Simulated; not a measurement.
# Single-point calculation of Gd

- system: Gd (Pm-3m, 1 atom in the cell)
- method: DFT, PBE, plane waves, PAW

The run did not end well. Figures and captions count atoms from 1; the log counts them from 0 in places.

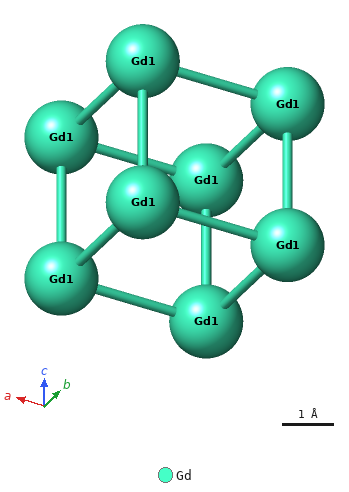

The input geometry (ball-and-stick view of the cell of the calculation, seen at an oblique angle; atoms are numbered from 1 in the order of the input). An atom can appear more than once, as a periodic image. Near neighbours in the periodic cell (some may lie outside the picture): Gd has 6 Gd at 3.27 Å.

## Input
```yaml
crystal:
  lattice:
    - [3.2724821218, 0.0, 0.0]
    - [0.0, 3.2724821218, 0.0]
    - [0.0, 0.0, 3.2724821218]
  atoms:
    - { symbol: Gd, position: [0.0, 0.0, 0.0], spin: 7.0 }
  symmetry: { detect: false }
magnetization:
  spin_polarized: true
kpoints:
  mp_grid: { grid: [13, 13, 13] }
  band_path:
    path:
      - [0.0, 0.0, 0.0]
      - [0.0, 0.5, 0.0]
      - [0.5, 0.5, 0.0]
      - [0.0, 0.0, 0.0]
      - [0.5, 0.5, 0.5]
      - [0.0, 0.5, 0.0]
      - [0.5, 0.5, 0.5]
      - [0.5, 0.5, 0.0]
    npoints: 8
scf:
  occupations: { method: fermi_dirac, width: 0.08 }
  lower_state_search: standard
hamiltonian:
  xc: pbe
  pseudopotentials: { kind: paw }
output:
  forces: true
  stress: true
  eigenvalues: true
  populations: true
```

Hardware: 1 thread of Arm Neoverse V1, 112 GiB of memory available, shared host.

Launch command:
```bash
dft run input.yaml --threads 1 --pin off --max-ram 3072MiB --backend cpu --events-out ev --progress --plain --runs-dir out
```

## Log
```
Gd: projections on atomic orbitals take those of the free atom [Kr 4d10] 4f7 5s2 5p6 5d1 6s2, of charge +0.00 (hamiltonian.pseudopotentials.projection_atoms); the dataset's partial waves leave at most 2.5e-4 of an orbital's norm unspanned inside its sphere
Engine: dft, aarch64-unknown-linux-gnu
Pseudopotentials: kind: paw
Pseudopotential: Gd, paw, valence charge 18, recommended cutoff 420 eV (normal), Gd.paw
Functional definition: PBE
  parameter kappa = 0.804
  parameter beta = 0.06672455060314922
  exchange = pbe_x(kappa = kappa, mu = beta*pi^2/3)
  correlation = pbe_c(beta = beta)
Crystal: 1 atoms, lattice volume = 35.045 Å³
Basis set: ecut = 420 eV, 691 PW (Γ), exchange–correlation on 48×48×48 points (8 copies of the dense FFT grid, shifted against one another)
Bands: 17, of which v1, the nominal top of the filled ones, is band 9 counted from 1 (8 counted from 0)
Symmetry: 1 space group operations
k-points: 1099 of 2197 (time reversal used)
Non-local potential: Gd, projectors of the file, l = 0: 3, l = 1: 2, l = 2: 2, l = 3: 3
PAW form: soft (Blöchl's): semilocal exchange-correlation on the pseudo side does not see the compensation charge
PAW one-centre angular grid: Gd, 590 points (default); XC on 64 Gauss nodes
Initial density: superposition of atomic densities (chi_scale 0.1, normalization cell)
Starting moments: Σ|m| = 7 μB on 1 of 1 site
Initial wavefunctions: pseudopotential atomic-orbital guess
Functional: x = pbe(κ = 0.804, μ = 0.2195149727645171), c = pbe(β = 0.06672455060314922)
iter 1 solved again at ethr=7.52e-4 eV; its pass at ethr=3.10e-3 eV (dr2=1.35e-1 eV) is discarded
SCF iter   1: F=—  HF=-9331.441935 eV  |F-HF|=—  |Δ(HF+E_count)|=         —  Δρ=2.55e-2 (↑7.95e-3 ↓2.55e-2)  dr2=1.34e-1  dr2_m=8.32e-2  M=7.297 μB ∫|m|=7.298 μB  β_m=0.30  ethr=7.52e-4  ⟨swp⟩=1.0  Hψ=220836  notcnv=0
Mixer restart at iter 1: flushing history
preconditioner: auto → none  [metal: Δε(μ)=0.007 eV  Ē_g=12.218 eV  σ=0.080 eV  W_gap=0.02  n_scr=6 (ndim 8)  ℏωp=25.1 eV  f_vac=0.000  D(μ)=4.19/eV (n_scr^D=56)  sad-step TF]
SCF iter   2: F=—  HF=-9331.483878 eV  |F-HF|=—  |Δ(HF+E_count)|=   4.19e-2  Δρ=2.16e-2 (↑6.71e-3 ↓2.16e-2)  dr2=1.03e-1  dr2_m=5.89e-2  M=7.364 μB ∫|m|=7.365 μB  β_m=0.43  ethr=7.43e-4  ⟨swp⟩=1.6  Hψ=41509  notcnv=0
SCF iter   3: F=—  HF=-9331.596297 eV  |F-HF|=—  |Δ(HF+E_count)|=   1.12e-1  Δρ=7.51e-3 (↑4.15e-3 ↓7.51e-3)  dr2=6.09e-3  dr2_m=1.00e-2  M=7.600 μB ∫|m|=7.605 μB  β_m=0.63  ethr=5.73e-4  ⟨swp⟩=2.7  Hψ=87061  notcnv=0
SCF iter   4: F=—  HF=-9331.627086 eV  |F-HF|=—  |Δ(HF+E_count)|=   3.08e-2  Δρ=2.66e-3 (↑1.13e-3 ↓2.66e-3)  dr2=2.42e-3  dr2_m=5.99e-4  M=7.743 μB ∫|m|=7.750 μB  β_m=0.63  ethr=3.38e-5  ⟨swp⟩=2.0  Hψ=83302  notcnv=0
SCF iter   5: F=—  HF=-9331.632277 eV  |F-HF|=—  |Δ(HF+E_count)|=   5.19e-3  Δρ=1.10e-3 (↑8.35e-4 ↓1.10e-3)  dr2=5.33e-5  dr2_m=2.59e-4  M=7.767 μB ∫|m|=7.774 μB  β_m=0.82  ethr=1.34e-5  ⟨swp⟩=2.0  Hψ=69303  notcnv=0
SCF iter   6: F=—  HF=-9331.635444 eV  |F-HF|=—  |Δ(HF+E_count)|=   3.17e-3  Δρ=4.46e-4 (↑1.48e-4 ↓4.46e-4)  dr2=4.54e-5  dr2_m=2.58e-5  M=7.809 μB ∫|m|=7.817 μB  β_m=0.91  ethr=2.96e-7  ⟨swp⟩=3.3  Hψ=89150  notcnv=0
SCF iter   7: F=—  HF=-9331.635775 eV  |F-HF|=—  |Δ(HF+E_count)|=   3.31e-4  Δρ=1.30e-4 (↑6.94e-5 ↓1.30e-4)  dr2=5.75e-6  dr2_m=1.72e-6  M=7.823 μB ∫|m|=7.830 μB  β_m=0.95  ethr=2.52e-7  ⟨swp⟩=2.6  Hψ=66830  notcnv=0
```

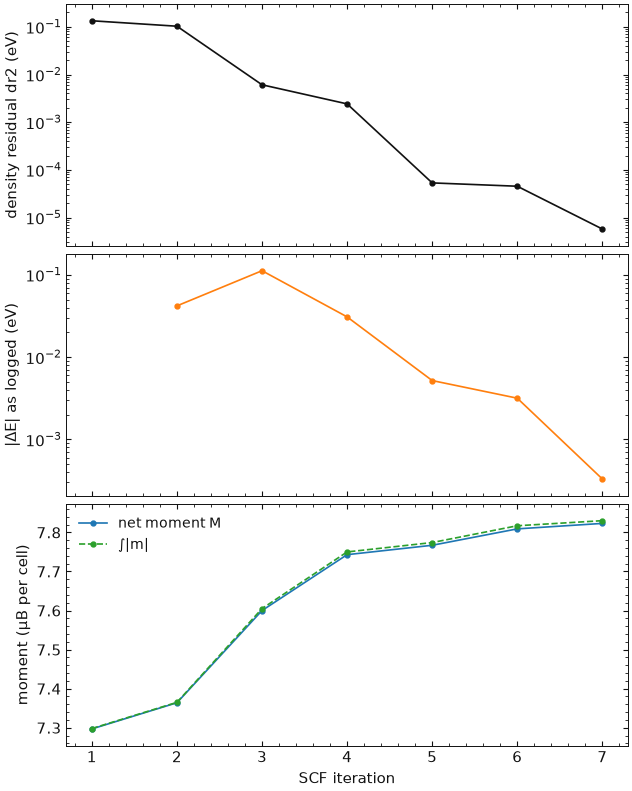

Convergence of the self-consistent field: density residual dr2, size of the energy change and magnetic moment against the SCF iteration. The run ended after 7 iterations. The net moment goes from 7.3 to 7.8 μB per cell.

```
Error: SIGTERM received: cancelled by the caller after 7 completed SCF iterations
```

## Outcome

| quantity | value |
| --- | --- |
| outcome | stopped at the time limit |
| space group (tolerance 0.01 Å) | Pm-3m (221) |
| wall time | 2 min |
| peak memory | 1.4 GiB |

Settings chosen away from the usual ones: scf.lower_state_search = "standard", crystal.symmetry = {"detect": false}. The run was cut off by its time limit, so the output is incomplete. The program warns: cancelled by the caller after 7 completed SCF iterations.
